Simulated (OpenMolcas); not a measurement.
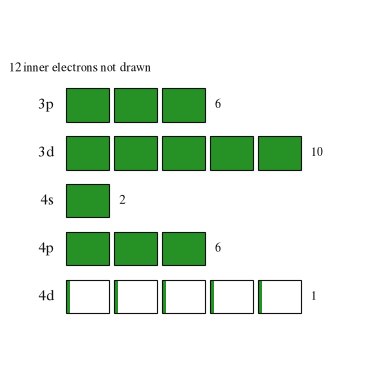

*The outer shells of the leading configuration of the lowest level: a box for each of the 2l + 1 orbitals, shaded by the share of the shell that is filled, with the electron count at the right.*

**Multiconfigurational calculation, with input and output: Mo⁵⁺ complex**

Mo⁵⁺ with 6 ligands (NCH; octahedron, 1.99 Å), with no charges around it. Computed at this level: state-averaged CASSCF, active space 1 electron in the shell 4d, basis ANO-RCC-VDZP on the metal and ANO-RCC-VDZP on the ligands, DKH2 scalar Hamiltonian, spin-orbit coupling by RASSI with atomic mean-field integrals (OpenMolcas).

**Log (extracts)**
```
--- SEWARD ---
Basis set label: MO.ANO-RCC...6S5P3D1F.

      Electronic valence basis set:
      ------------------
      Associated Effective Charge  42.000000 au
      Associated Actual Charge     42.000000 au
      Nuclear Model: Point charge

      Shell  nPrim  nBasis  Cartesian Spherical Contaminant
         s      21       6        X
         p      18       5        X
         d      13       3                 X
         f       6       1                 X
                  Relativistic Douglas-Kroll-Hess integrals:
                    - DKH order of Hamiltonian: 2
                    - DKH order of Properties : 0
                  Atomic mean-field integrals
--- RASSCF ---
Wave function specifications:
      -----------------------------

      Number of closed shell electrons         120
      Number of electrons in active shells       1
      Max number of holes in RAS1 space          0
      Max nr of electrons in RAS3 space          0
      Number of inactive orbitals               60
      Number of active orbitals                  5
      Number of secondary orbitals             176
      Spin quantum number                      0.5
      State symmetry                             1
Orbital specifications:
      -----------------------

      Symmetry species                           1   2
                                                ag  au
      Frozen orbitals                            0   0
      Inactive orbitals                         30  30
      Active orbitals                            5   0
      RAS1 orbitals                              0   0
      RAS2 orbitals                              5   0
      RAS3 orbitals                              0   0
      Secondary orbitals                        85  91
      Deleted orbitals                           0   0
      Number of basis functions                120 121
      Number of CSFs                             5
      Number of root(s) required                 5
      Iter CI   SX   CI       RASSCF       Energy    max ROT     max BLB   max BLB  Level Ln srch  Step   QN
          iter iter root      energy       change     param      element    value   shift minimum  type update
 Nr of preliminary CI iterations:   1
      Total energies have been shifted. Add                -4000.00 au
        1   1   10    0  -599.37373868    0.00E+00  -1.21E-01*  23  33 1 -4.56E-01*  1.20   0.00    SX    NO
        2   1   10    0  -600.28205303   -9.08E-01*  1.18E-01*  24  35 1 -3.70E-01*  0.94   0.00    SX    NO
        3   1   10    0  -600.61840348   -3.36E-01*  7.24E-02   23  33 1 -2.08E-01*  0.74   0.00    SX    NO
        4   1   10    0  -600.72979958   -1.11E-01* -3.43E-02   23  33 1 -8.52E-02*  0.70   0.00    SX    NO
        5   1   10    0  -600.76190310   -3.21E-02* -3.23E-02   25  32 1 -4.37E-02*  0.72   2.16    LS   YES
        6   1    9    0  -600.77467351   -1.28E-02* -1.68E-02   24  41 2 -1.74E-02*  0.75   1.23    QN   YES
        7   1    9    0  -600.77745232   -2.78E-03* -1.05E-02   23  33 1  1.32E-02*  0.74   1.67    LS   YES
        8   1    9    0  -600.77797747   -5.25E-04*  5.30E-03   24  35 1  1.31E-02*  0.74   1.06    QN   YES
        9   1    8    0  -600.77866909   -6.92E-04*  5.43E-03   23  33 1  9.27E-03*  0.74   2.05    LS   YES
       10   1    8    0  -600.77891661   -2.48E-04*  3.02E-03    8  42 2  5.79E-03*  0.74   1.03    QN   YES
       11   1    8    0  -600.77906551   -1.49E-04*  2.13E-03    8  42 2  1.88E-03*  0.74   1.71    LS   YES
       12   1    8    0  -600.77909670   -3.12E-05*  1.31E-03    6  33 1  2.76E-03*  0.74   1.01    QN   YES
       13   1    7    0  -600.77911667   -2.00E-05*  2.29E-04   23  86 1 -3.93E-04*  0.74   1.16    QN   YES
       14   1    6    0  -600.77911852   -1.85E-06*  1.31E-04    4  41 2 -1.43E-04*  0.74   1.31    QN   YES
       15   1    6    0  -600.77911879   -2.78E-07*  4.47E-05    6  33 1 -6.01E-05   0.74   1.24    QN   YES
       16   1    5    0  -600.77911883   -3.13E-08* -1.77E-05   24  87 1  2.46E-05   0.74   2.50    QN   YES
       17   1    5    0  -600.77911883   -5.87E-09   9.07E-06    8  35 1  6.65E-06   0.74   1.23    QN   YES
      Convergence after 17 iterations
       18   1    5    0  -600.77911883   -6.17E-10   9.07E-06    8  35 1  2.57E-06   0.74   1.23    QN   YES
      Natural orbitals and occupation numbers for root  1
      sym 1:  -0.000000   1.000000   0.000000   0.000000  -0.000000
      Natural orbitals and occupation numbers for root  2
      sym 1:   1.000000   0.000000  -0.000000   0.000000  -0.000000
      Natural orbitals and occupation numbers for root  3
      sym 1:   0.000000   0.000000   0.000000   1.000000  -0.000000
::    RASSCF root number  1 Total energy:  -4600.85834365
::    RASSCF root number  2 Total energy:  -4600.85834365
::    RASSCF root number  3 Total energy:  -4600.85834365
::    RASSCF root number  4 Total energy:  -4600.66028160
::    RASSCF root number  5 Total energy:  -4600.66028160
--- RASSI ---
SPIN-FREE ENERGIES:
  (Shifted by EMIN (a.u.) =      -4600.8583436526)

 SF State       Relative EMIN(au)   Rel lowest level(eV)    D:o, cm**(-1)

     1             0.0000000000        0.0000000000              0.0000
     2             0.0000000000        0.0000000000              0.0000
     3             0.0000000000        0.0000000000              0.0000
     4             0.1980620509        5.3895429685          43469.5956
     5             0.1980620509        5.3895429685          43469.5956
     Dipole printing threshold changed to   1.00000000E+00
Eigenvalues of complex Hamiltonian:
   -----------------------------------
  (Shifted by EMIN (a.u.) =      -4600.8583436526)

 SO State       Relative EMIN(au)   Rel lowest level(eV)    D:o, cm**(-1)

     1            -0.0017325382        0.0000000000              0.0000
     2            -0.0017325382        0.0000000000              0.0000
     3            -0.0017325382        0.0000000000              0.0000
     4            -0.0017325382        0.0000000000              0.0000
     5             0.0032793732        0.1363810568           1099.9874
     6             0.0032793732        0.1363810568           1099.9874
     7             0.1981549025        5.4392143559          43870.2224
     8             0.1981549025        5.4392143559          43870.2224
     9             0.1981549025        5.4392143559          43870.2224
    10             0.1981549025        5.4392143559          43870.2224
Weights of the five most important spin-orbit-free states for each spin-orbit state.

 SO State  Total energy (au)           Spin-free states, spin, and weights
 -------------------------------------------------------------------------------------------------------
    1        -0.001733       3 0.5  0.6511    2 0.5  0.1892    1 0.5  0.1592    5 0.5  0.0003    4 0.5  0.0002
    2        -0.001733       2 0.5  0.5180    3 0.5  0.4791    1 0.5  0.0024    4 0.5  0.0004    5 0.5  0.0001
    3        -0.001733       1 0.5  0.6641    3 0.5  0.1867    2 0.5  0.1488    5 0.5  0.0004    4 0.5  0.0001
    4        -0.001733       1 0.5  0.5071    2 0.5  0.4767    3 0.5  0.0158    4 0.5  0.0003    5 0.5  0.0002
    5         0.003279       1 0.5  0.3333    3 0.5  0.3333    2 0.5  0.3333    4 0.5  0.0000    5 0.5  0.0000
    6         0.003279       1 0.5  0.3333    3 0.5  0.3333    2 0.5  0.3333    4 0.5  0.0000    5 0.5  0.0000
    7         0.198155       5 0.5  0.9995    1 0.5  0.0003    3 0.5  0.0002    2 0.5  0.0001    4 0.5  0.0000
    8         0.198155       5 0.5  0.9995    1 0.5  0.0003    3 0.5  0.0002    2 0.5  0.0001    4 0.5  0.0000
    9         0.198155       4 0.5  0.9995    2 0.5  0.0003    3 0.5  0.0002    1 0.5  0.0001    5 0.5  0.0000
   10         0.198155       4 0.5  0.9995    2 0.5  0.0003    3 0.5  0.0002    1 0.5  0.0001    5 0.5  0.0000
 -------------------------------------------------------------------------------------------------------
```

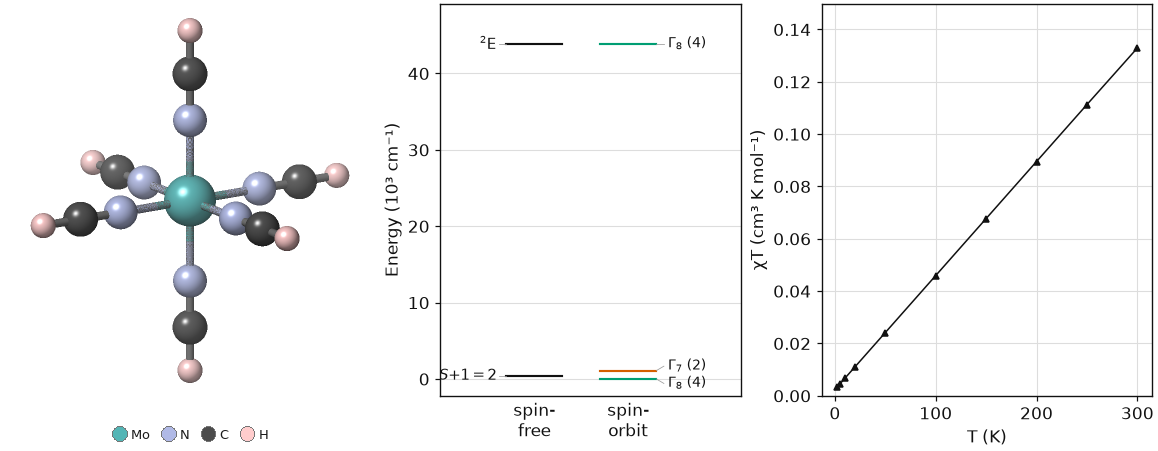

*Mo⁵⁺ (4d) with 6 ligands, HCN (bound by N), at 1.99 Å (arrangement: octahedron, Oh), and its levels and susceptibility. Labels give the representation in O, Td, D4 or D3 as the site allows (double group for half-integer spin) where it could be assigned and, in brackets, the degeneracy; spin-free states, where drawn, share the zero of the spin-orbit levels. Powder susceptibility by Van Vleck's formula.*

The ground level is Γ₈, 4-fold degenerate, 100 % from states of spin multiplicity 2. The next level lies at 1,100 cm⁻¹ (Γ₇). A ligand-field fit to the spin-free states gives |10Dq| = 43,500 cm⁻¹. χT is close to 0 cm³ K mol⁻¹ at 2 K and 0.133 at 300 K, an effective moment of 1.03 μB. The active orbitals hold 72 to 80 % metal character (Löwdin), and the Mulliken charge of the metal is +2.27.

**Input file**
```
&GATEWAY
Coord
19

Mo 0.0 0.0 0.0
N 1.990000 0.000000 0.000000
C 3.140000 0.000000 0.000000
H 4.210000 0.000000 0.000000
N 0.000000 1.990000 0.000000
C 0.000000 3.140000 0.000000
H 0.000000 4.210000 0.000000
N -1.990000 0.000000 0.000000
C -3.140000 0.000000 0.000000
H -4.210000 0.000000 0.000000
N 0.000000 -1.990000 0.000000
C 0.000000 -3.140000 0.000000
H 0.000000 -4.210000 0.000000
N 0.000000 0.000000 1.990000
C 0.000000 0.000000 3.140000
H 0.000000 0.000000 4.210000
N 0.000000 0.000000 -1.990000
C 0.000000 0.000000 -3.140000
H 0.000000 0.000000 -4.210000
Basis=Mo.ANO-RCC-VDZP,C.ANO-RCC-VDZP,H.ANO-RCC-VDZP,N.ANO-RCC-VDZP
Group=XYZ
NoMove
AngMom=0.0 0.0 0.0
AMFI
RICD
&SEWARD
&RASSCF
FileOrb=start.orb
Symmetry=1
Spin=2
nActEl=1 0 0
Inactive=30 30
Ras2=5 0
CIRoot=5 5 1
SDav=5
CIMx=300
Iter=150 100
PrWF=0.3
OrbListing=Nothing
MaxOrb=0
LevShft=1.0
>>> COPY $Project.JobIph JOB001
&RASSI
NrOfJobIphs=1 5
1 2 3 4 5
IphNames
JOB001
EJob
SpinOrbit
DIPRint=1.0
SOCoupling=1000.0
Subsets=2
Property=9
'ANGMOM' 1 'ANGMOM' 2 'ANGMOM' 3 'MLTPL  1' 1 'MLTPL  1' 2 'MLTPL  1' 3
'AMFI' 1 'AMFI' 2 'AMFI' 3
SOProperty=3
'ANGMOM' 1 'ANGMOM' 2 'ANGMOM' 3
```

The file start.orb holds starting orbitals from an earlier step. A driver script formed the levels outside the program, from RASSI's spin-orbit matrix and the active-space energies, averaged over the components of each term or state.

Run as:
```bash
OMP_NUM_THREADS=1 MOLCAS_MEM=2457 MOLCAS_PROJECT=a pymolcas a.inp > a.log  # once for each step of the input, in one work folder
```

**Key numbers**

- outcome: converged
- energy of the lowest spin-free term: −4600.85834 hartree
- energy of the lowest spin-orbit level: −4600.86008 hartree
- largest spread among components of a term: 0.0 cm⁻¹
- hardware: 1 thread of Arm Neoverse V2, 24 GiB of memory available, shared host
- wall time: 36 s
- peak memory: 0.38 GiB

**Remarks**

Limits: covalent bonds, ligand orbitals missing from the active space; distances are set from ionic radii, not optimised.
